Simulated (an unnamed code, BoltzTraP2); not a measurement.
**Carriers in BiN (invented, h-BN type)**

How do electrons and holes move in BiN (invented, h-BN type)? Find the band edges, their curvature and the transport coefficients against doping.

Calculated with the unnamed code; DFT PBE+D4, scalar-relativistic, plane waves, PAW.

### Step 1. Starting point

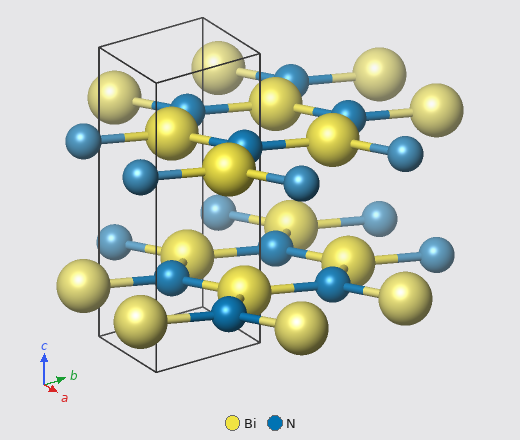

The starting structure, seen slightly off an axis (bismuth yellow, nitrogen blue). 2×2×1 cells are drawn. Some periodic images of atoms are drawn too.

Coordinates:

```cif
data_structure
_symmetry_space_group_name_H-M 'P6_3/mmc'
_symmetry_Int_Tables_number 194
_cell_length_a 3.6529
_cell_length_b 3.6529
_cell_length_c 6.6600
_cell_angle_alpha 90.000
_cell_angle_beta 90.000
_cell_angle_gamma 120.000
_cell_volume 76.96
loop_
_atom_site_label
_atom_site_type_symbol
_atom_site_symmetry_multiplicity
_atom_site_Wyckoff_symbol
_atom_site_fract_x
_atom_site_fract_y
_atom_site_fract_z
_atom_site_occupancy
Bi1 Bi 2 c 0.33333 0.66667 0.25000 1
N1 N 2 d 0.66667 0.33333 0.25000 1
```

### Step 2. A first look on a coarse mesh

A coarse mesh with broad smearing shows cheaply whether there is a gap and how far the cell is from rest. The later settings follow from it.

input.yaml

```yaml
crystal:
  lattice:
    - [3.652898, 0.0, 0.0]
    - [-1.826449, 3.163503, 0.0]
    - [0.0, 0.0, 6.66]
  atoms:
    - { symbol: Bi, position: [0.333333, 0.666667, 0.25] }
    - { symbol: Bi, position: [0.666667, 0.333333, 0.75] }
    - { symbol: "N", position: [0.666667, 0.333333, 0.25] }
    - { symbol: "N", position: [0.333333, 0.666667, 0.75] }
kpoints:
  mp_grid: { grid: [6, 6, 4] }
hamiltonian:
  xc: pbe
  dispersion: d4
scf:
  occupations: { method: gaussian, width: 0.1 }
output:
  forces: true
  stress: true
  eigenvalues: true
```

Command:

```sh
$ dft run input.yaml --threads 2 --pin off --max-ram 5120MiB --backend cpu --events-out ev --progress --plain --runs-dir out
```

Numbers of over 12 decimals in the logs are rounded to 6 here.

The log of the run:

```text
Warning: the atoms were moved onto the symmetric positions of the space group found under crystal.symmetry.tolerance 1.0e-5 (fractional; no operation is sought that the atoms, as they stand in a round, miss by more than twice it, and no atom is moved by as much as it), and the run uses the moved positions. Before a round's move an operation carried an atom to 3.65e-6 Å from where it should land, the largest such dist [...]
Engine: dft, aarch64-unknown-linux-gnu
Pseudopotentials: kind: paw
Pseudopotential: Bi, paw, valence charge 15, recommended cutoff 420 eV (normal), Bi.paw
Pseudopotential: N, paw, valence charge 5, recommended cutoff 420 eV (normal), N.paw
Functional definition: PBE
  parameter kappa = 0.804
  parameter beta = 0.066725
  exchange = pbe_x(kappa = kappa, mu = beta*pi^2/3)
  correlation = pbe_c(beta = beta)
Crystal: 4 atoms, lattice volume = 76.963 Å³
Basis set: ecut = 420 eV, 1499 PW (Γ), exchange–correlation on 50×50×90 points (8 copies of the dense FFT grid, shifted against one another)
Bands: 24, of which v1, the nominal top of the filled ones, is band 20 counted from 1 (19 counted from 0)
Symmetry: 24 space group operations
Space group: P63/mmc (ITA 194), of the structure as read, at distance tolerance 4.3e-5 Å
k-points: 21 of 144
Non-local potential: Bi, projectors of the file, l = 0: 2, l = 1: 2, l = 2: 2, l = 3: 2
Non-local potential: N, projectors of the file, l = 0: 2, l = 1: 2, l = 2: 1
PAW form: soft (Blöchl's): semilocal exchange-correlation on the pseudo side does not see the compensation charge
PAW one-centre angular grid: Bi, 590 points (default); XC on 64 Gauss nodes
PAW one-centre angular grid: N, 110 points (default); XC on 64 Gauss nodes
Initial density: superposition of atomic densities (neutral atoms: chi_scale 0, normalization atom), corrected by the library's trained network
Initial wavefunctions: pseudopotential atomic-orbital guess
Functional: x = pbe(κ = 0.804, μ = 0.219515), c = pbe(β = 0.066725)
SCF iter   1: F=—  HF=-25556.662099 eV  |F-HF|=—  |Δ(HF+E_count)|=         —  Δρ=8.81e-3  dr2=6.07e-2  ethr=1.77e-3  ⟨swp⟩=5.8  Hψ=2240  notcnv=0
preconditioner: auto → LDOS  [insulator: Δε(μ)=0.154 eV  Ē_g=17.567 eV  σ=0.100 eV  W_gap=0.67  n_scr=22 (ndim 8)  ℏωp=26.8 eV  f_vac=0.014  D(μ)=1.21/eV (n_scr^D=2)  ε∞_Penn≈3.3  β→1.0]
SCF iter   2: F=—  HF=-25556.642948 eV  |F-HF|=—  |Δ(HF+E_count)|=   1.92e-2  Δρ=2.84e-3  dr2=5.40e-3  ethr=1.52e-4  ⟨swp⟩=2.7  Hψ=1114  notcnv=0  defer=2
SCF iter   3: F=—  HF=-25556.641703 eV  |F-HF|=—  |Δ(HF+E_count)|=   1.25e-3  Δρ=9.64e-4  dr2=7.51e-4  ethr=1.35e-5  ⟨swp⟩=2.0  Hψ=923  notcnv=0  defer=2
SCF iter   4: F=—  HF=-25556.641511 eV  |F-HF|=—  |Δ(HF+E_count)|=   1.92e-4  Δρ=2.22e-4  dr2=4.15e-5  ethr=1.88e-6  ⟨swp⟩=2.9  Hψ=922  notcnv=0  defer=2
SCF iter   5: F=—  HF=-25556.641574 eV  |F-HF|=—  |Δ(HF+E_count)|=   6.33e-5  Δρ=8.32e-5  dr2=4.32e-6  ethr=1.04e-7  ⟨swp⟩=2.9  Hψ=918  notcnv=0  defer=2
SCF iter   6: F=-25556.641575 eV  HF=-25556.641575 eV  |F-HF|=1.23e-7  |Δ(HF+E_count)|=   8.96e-7  Δρ=1.23e-5  dr2=5.93e-8  ethr=2.50e-10  ⟨swp⟩=4.9  Hψ=2727  notcnv=0
SCF 1 converged in 6 iterations: F = -25556.641575 eV  dr2 = 5.93e-8
  greatest PAW one-centre occupation: 0.990 electrons in one spin orbital (limit 2), on the Bi atom at site 1 (counted from 0), in its partial waves of l = 2
SCF converged after 6 iterations
Free energy (F): -25556.641575 eV
Harris-Foulkes:  -25556.641575 eV  (|F-HF|=1.23e-7)
Internal energy: -25556.636263 eV  (E = F + TS)
E sigma→0 (E₀):  -25556.638919 eV
Entropy (-TS):   -0.005312 eV (-1.328 meV/atom)
Fermi energy:    11.479831 eV
--- Per-component energies (eV) ---
  E_band       = -154.796583
  E_kinetic    = 871.772176
  E_local      = -3442.920122  (includes V_loc(G=0)·N_el)
  E_nonlocal   = 1222.991724
  E_hartree    = 1125.101272
  E_xc         = -425.701571
  E_vxc        = -444.982218  (∫ρ·V_xc dr)
  E_paw        = -21581.939529  (= ΣΔE_a)
  E_vpaw       = -611.861159  (= ΣTr[D̂ρ^β])
  E_aug_tail   = -0.000721  (compensation charges beyond the density's cutoff)
  E_ewald      = -3324.379862
  E_disp       = -1.559629  (pairwise vdW)
  E_smearing   = -0.005312  (= −TS)
  E_closure    = -0.000000  (closes the sum)
  Σ components = -25556.641575   (vs F -25556.641575, Δ=0.00e0)
--- Forces (eV/Å), atoms counted from 1 ---
  atom   1  Bi    -0.00000000     0.00000000     0.00000000
  atom   2  Bi    -0.00000000    -0.00000000     0.00000000
  atom   3  N     -0.00000000    -0.00000000     0.00000000
  atom   4  N      0.00000000     0.00000000     0.00000000
  max |Σ_I F_I| component: 2.96e-16 eV/Å
--- Stress (GPa, compression-positive) ---
       39.566921       0.000000       0.000000
        0.000000      39.566921       0.000000
        0.000000       0.000000      -3.721123
  P = ⅓ Tr σ = 25.1376 GPa (251.376 kbar)
--- Band table (eV; the first three rows and the last of 21) ---
  k-point 0: bands = [... 16 lower, 7.6698, 7.9594, 7.9594, 8.2887, 13.9814, 14.9960, 15.5434, 15.5434]
  k-point 1: bands = [... 16 lower, 7.7122, 7.9151, 7.9171, 7.9171, 13.7719, 13.8519, 15.5905, 15.5905]
  k-point 2: bands = [... 16 lower, 7.8146, 7.8146, 7.8146, 7.8146, 13.4679, 13.4679, 15.7459, 15.7459]
  k-point 20: bands = [... 16 lower, 8.6500, 8.6500, 10.9174, 10.9174, 12.3350, 12.3350, 14.9452, 14.9452]
```

Elapsed: 1.9 s, on 2 threads of Arm Neoverse V1, shared host; peak memory 0.34 GiB; 3 s of CPU time.

Reading the cycles: dr2 is the Hartree energy of the density residual (eV), the measure of convergence; HF is the Harris–Foulkes estimate of the energy, which meets the free energy F at convergence.

Numbers from this step:

```yaml
free_energy: -25556.6416 eV
energy_at_zero_smearing: -25556.6389 eV
smearing_term_ts: 0.005312 eV
pressure: 25.14 GPa
energy_per_atom: -6389.1597 eV
volume_per_atom: 19.24 Å³
gap_on_the_ground_state_mesh: 0 eV
```

The cell starts compressed (25.1 GPa), and the mesh shows no gap.

### Step 3. Rough relaxation

The start is far from rest, so a rough relaxation on the coarse mesh comes first.

input.yaml: that of step 2 with these lines changed.

```diff
@@ -21 +21,6 @@
   eigenvalues: true
+relax:
+  adjacent_minimum: "off"
+  f_tol: 0.05
+  max_steps: 80
+  cell: { stress_tol: 0.5 }
```

The log of the run:

```text
[...]
Crystal: 4 atoms, lattice volume = 76.963 Å³
Basis set: ecut = 420 eV, 1499 PW (Γ), exchange–correlation on 50×50×90 points (8 copies of the dense FFT grid, shifted against one another)
Bands: 24, of which v1, the nominal top of the filled ones, is band 20 counted from 1 (19 counted from 0)
Symmetry: 24 space group operations
[...]
k-points: 21 of 144
[...]
SCF iter   1: F=—  HF=-25556.662100 eV  |F-HF|=—  |Δ(HF+E_count)|=         —  Δρ=8.81e-3  dr2=6.07e-2  ethr=1.77e-3  ⟨swp⟩=5.8  Hψ=2234  notcnv=0
[...]
SCF iter   6: F=-25556.641575 eV  HF=-25556.641575 eV  |F-HF|=1.23e-7  |Δ(HF+E_count)|=   8.99e-7  Δρ=1.23e-5  dr2=5.89e-8  ethr=2.50e-10  ⟨swp⟩=4.9  Hψ=2708  notcnv=0
SCF 1 converged in 6 iterations: F = -25556.641575 eV  dr2 = 5.89e-8
[...]
relax step   1: F+E_penalty+E_count = -25556.64157534 eV  Δ(F+E_penalty+E_count) = +0.000e0 eV  max|allowed force component| = 1.776e-15 eV/Å  Δτ_max = 0.0000 Å  P = +25.138 GPa  Ω = 76.963 Å³  (6 SCF iters, dr2 threshold 1.00e-7 eV, accepted)
Crystal: 4 atoms, lattice volume = 83.950 Å³
Basis set: ecut = 420 eV, 1631 PW (Γ), exchange–correlation on 50×50×90 points (8 copies of the dense FFT grid, shifted against one another)
[...]
iter 1 solved again at ethr=1.01e-3 eV; its pass at ethr=3.10e-3 eV (dr2=4.04e-1 eV) is discarded
[...]
SCF iter   6: F=-25557.921265 eV  HF=-25557.921265 eV  |F-HF|=2.88e-8  |Δ(HF+E_count)|=   5.96e-8  Δρ=7.91e-6  dr2=3.38e-8  ethr=1.00e-9  ⟨swp⟩=6.0  Hψ=2378  notcnv=0
SCF 2 converged in 6 iterations: F = -25557.921265 eV  dr2 = 3.38e-8
relax step   2: F+E_penalty+E_count = -25557.92126477 eV  Δ(F+E_penalty+E_count) = -1.280e0 eV  max|allowed force component| = 1.795e-15 eV/Å  Δτ_max = 0.0000 Å  P = +7.998 GPa  Ω = 83.950 Å³  energy of the carried Pulay correction = -1.134e-2 eV  (6 SCF iters, dr2 threshold 4.00e-7 eV, accepted)
Crystal: 4 atoms, lattice volume = 84.181 Å³
Basis set: ecut = 420 eV, 1689 PW (Γ), exchange–correlation on 50×50×90 points (8 copies of the dense FFT grid, shifted against one another)
[...]
SCF iter   5: F=-25558.417934 eV  HF=-25558.417934 eV  |F-HF|=2.79e-8  |Δ(HF+E_count)|=   4.46e-6  Δρ=1.21e-5  dr2=1.37e-7  ethr=1.00e-9  ⟨swp⟩=7.1  Hψ=2704  notcnv=0
SCF 3 converged in 5 iterations: F = -25558.417934 eV  dr2 = 1.37e-7
relax step   3: F+E_penalty+E_count = -25558.41793378 eV  Δ(F+E_penalty+E_count) = -4.967e-1 eV  max|allowed force component| = 2.961e-16 eV/Å  Δτ_max = 0.0000 Å  P = +2.036 GPa  Ω = 84.181 Å³  energy of the carried Pulay correction = -1.193e-2 eV  (5 SCF iters, dr2 threshold 4.00e-7 eV, accepted)
[... from here on, the SCF cycles and remarks between the steps are left out ...]
relax step   4: F+E_penalty+E_count = -25558.75243271 eV  Δ(F+E_penalty+E_count) = -3.345e-1 eV  max|allowed force component| = 2.683e-15 eV/Å  Δτ_max = 0.0000 Å  P = +0.062 GPa  Ω = 82.338 Å³  energy of the carried Pulay correction = -9.296e-3 eV  (5 SCF iters, dr2 threshold 4.00e-7 eV, accepted)
relax step   5: F+E_penalty+E_count = -25559.05199497 eV  Δ(F+E_penalty+E_count) = -2.996e-1 eV  max|allowed force component| = 5.921e-16 eV/Å  Δτ_max = 0.0000 Å  P = -0.155 GPa  Ω = 79.836 Å³  energy of the carried Pulay correction = -5.516e-3 eV  (6 SCF iters, dr2 threshold 4.00e-7 eV, accepted)
relax step   6: F+E_penalty+E_count = -25559.25148118 eV  Δ(F+E_penalty+E_count) = -1.995e-1 eV  max|allowed force component| = 3.257e-15 eV/Å  Δτ_max = 0.0000 Å  P = +1.099 GPa  Ω = 77.113 Å³  energy of the carried Pulay correction = -1.236e-3 eV  (6 SCF iters, dr2 threshold 4.00e-7 eV, accepted)
relax step   7: F+E_penalty+E_count = -25559.27036900 eV  Δ(F+E_penalty+E_count) = -1.889e-2 eV  max|allowed force component| = 1.184e-15 eV/Å  Δτ_max = 0.0000 Å  P = -0.641 GPa  Ω = 77.961 Å³  energy of the carried Pulay correction = -2.713e-3 eV  (6 SCF iters, dr2 threshold 4.00e-7 eV, accepted)
relax step   8: F+E_penalty+E_count = -25559.27236035 eV  Δ(F+E_penalty+E_count) = -1.991e-3 eV  max|allowed force component| = 9.252e-16 eV/Å  Δτ_max = 0.0000 Å  P = +0.028 GPa  Ω = 77.462 Å³  energy of the carried Pulay correction = -1.894e-3 eV  (5 SCF iters, dr2 threshold 4.00e-7 eV, accepted)
relax step   9: F+E_penalty+E_count = -25559.34452316 eV  Δ(F+E_penalty+E_count) = -7.216e-2 eV  max|allowed force component| = 8.882e-16 eV/Å  Δτ_max = 0.0000 Å  P = +0.982 GPa  Ω = 77.462 Å³  stress off target by 1.51e0 GPa  SCF on the basis re-selected at this cell (its energy is not comparable with the rows above)  (7 SCF iters)
relax step  10: F+E_penalty+E_count = -25559.34789344 eV  Δ(F+E_penalty+E_count) = -3.370e-3 eV  max|allowed force component| = 2.961e-16 eV/Å  Δτ_max = 0.0000 Å  P = +0.090 GPa  Ω = 78.082 Å³  energy of the carried Pulay correction = -1.024e-3 eV  (6 SCF iters, dr2 threshold 4.00e-7 eV, accepted)
[...]
SCF iter   4: F=-25559.349000 eV  HF=-25559.349000 eV  |F-HF|=5.88e-9  |Δ(HF+E_count)|=   2.19e-6  Δρ=1.29e-6  dr2=2.56e-9  ethr=1.00e-11  ⟨swp⟩=3.7  Hψ=2301  notcnv=0
SCF 11 converged in 4 iterations: F = -25559.349000 eV  dr2 = 2.56e-9
relax step  11: F+E_penalty+E_count = -25559.34900004 eV  Δ(F+E_penalty+E_count) = -1.107e-3 eV  max|allowed force component| = 6.846e-16 eV/Å  Δτ_max = 0.0000 Å  P = +0.088 GPa  Ω = 78.082 Å³  stress off target by 1.61e-1 GPa  SCF on the basis re-selected at this cell (its energy is not comparable with the rows above)  (4 SCF iters)
[...]
SCF converged after 4 iterations
Free energy (F): -25559.349000 eV
[...]
Internal energy: -25559.345982 eV  (E = F + TS)
E sigma→0 (E₀):  -25559.347491 eV
Entropy (-TS):   -0.003019 eV (-0.755 meV/atom)
Fermi energy:    11.367489 eV
[...]
--- Stress (GPa, compression-positive) ---
        0.161257       0.000000      -0.000000
        0.000000       0.161257      -0.000000
       -0.000000      -0.000000      -0.057249
  P = ⅓ Tr σ = 0.0884 GPa (0.884 kbar)
--- Band table (eV; the first three rows and the last of 21) ---
  k-point 0: bands = [... 16 lower, 7.0708, 8.6654, 8.6654, 8.8535, 13.0340, 13.0340, 14.7443, 14.7443]
  k-point 1: bands = [... 16 lower, 7.3039, 8.4496, 8.4496, 9.6644, 13.0490, 13.0490, 14.2396, 14.2396]
  k-point 2: bands = [... 16 lower, 7.8807, 7.8807, 9.1229, 9.1229, 13.1372, 13.1372, 13.4325, 13.4325]
  k-point 20: bands = [... 16 lower, 9.2647, 9.2647, 11.3481, 11.3481, 11.3869, 11.3869, 14.3942, 14.3942]
--- Relaxed structure (9 steps of the walk, 9 accepted, 2 SCFs on fresh bases) ---
  F+E_penalty+E_count = -25559.34900004 eV   max|allowed force component| = 6.846e-16 eV/Å   (the final SCF, on the basis selected at the relaxed cell)
  cell:  # Å, volume = 78.0818 Å³
    - [4.158714, 0, 0.0]
    - [-2.079357, 3.601552, 0.0]
    - [0.0, 0.0, 5.213158]
  atoms:
    - { symbol: Bi, position: [0.333333, 0.666667, 0.25] }
    - { symbol: Bi, position: [0.666667, 0.333333, 0.750000] }
    - { symbol: N, position: [0.666667, 0.333333, 0.25] }
    - { symbol: N, position: [0.333333, 0.666667, 0.750000] }
```

Run time: 15 s. Hardware: 2 threads; peak memory 0.36 GiB; 28 s of CPU time.

Step by step:

```csv
step,energy less that of the first step (eV),largest force component (eV/Å),pressure (GPa),volume (Å³)
1,0.0000,0.0000,25.14,76.96
2,-1.2797,0.0000,8.00,83.95
3,-1.7764,0.0000,2.04,84.18
4,-2.1109,0.0000,0.06,82.34
5,-2.4104,0.0000,-0.16,79.84
6,-2.6099,0.0000,1.10,77.11
7,-2.6288,0.0000,-0.64,77.96
8,-2.6308,0.0000,0.03,77.46
9*,-2.7029,0.0000,0.98,77.46
10,-2.7063,0.0000,0.09,78.08
11*,-2.7074,0.0000,0.09,78.08
```

Relaxation steps marked * repeat the geometry before them on a plane-wave basis chosen anew for their cell, so energy and pressure can jump there.

The run keeps the 24 symmetry operations that it works with, so distortions that break them were not tested.

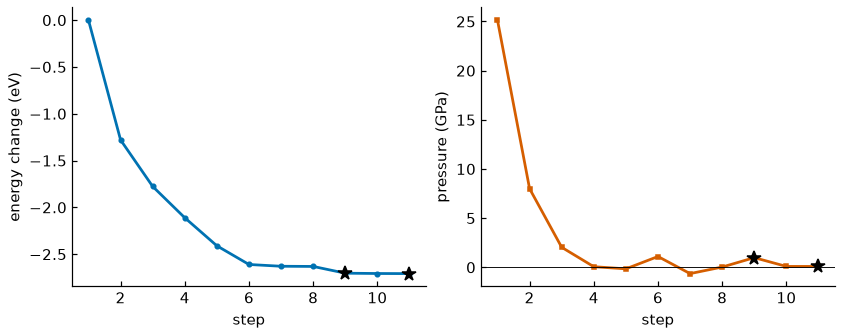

Energy and pressure along the relaxation. Stars mark steps on a basis chosen anew.

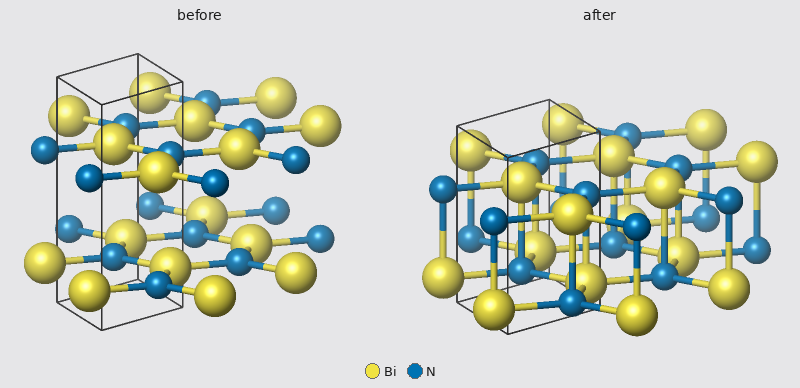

Before and after, at one scale.

```csv
cell as run,before,after,change
a (Å),3.653,4.159,+13.8 %
b (Å),3.653,4.159,+13.8 %
c (Å),6.660,5.213,-21.7 %
volume (Å³/atom),19.24,19.52,+1.5 %
```

The relaxed structure:

```xyz
4
Lattice="4.1587 0.0000 0.0000 -2.0794 3.6016 0.0000 0.0000 0.0000 5.2132" Properties=species:S:1:pos:R:3 pbc="T T T"
Bi    0.0000    2.4010    1.3033
Bi    2.0794    1.2005    3.9099
N     2.0794    1.2005    1.3033
N     0.0000    2.4010    3.9099
```

Numbers from this step:

```yaml
free_energy: -25559.3490 eV
energy_at_zero_smearing: -25559.3475 eV
smearing_term_ts: 0.003019 eV
pressure: 0.08842 GPa
energy_per_atom: -6389.8369 eV
volume_per_atom: 19.52 Å³
vbm_k: 0.3333, 0.3333, -0.5
cbm_k: 0.3333, 0.3333, -0.5
gap_on_the_ground_state_mesh: 0.03883 eV
direct_gap_on_the_ground_state_mesh: 0.03883 eV
```

The relaxation ends with a pressure of 0.09 GPa.

(Part 1 of 4 ends here.)

[Launcher and loader lines and one remark on files are left out of these logs.]

[Logs are printed without paths, hosts, clocks, repeated set-up lines and the standing remarks that a program may print on its own settings, such as how far it seeks lower states.]

[Hosts, paths, dates, database ids (printed as entryN), source tags and the programs' standing remarks are cut or masked in the printed files.]
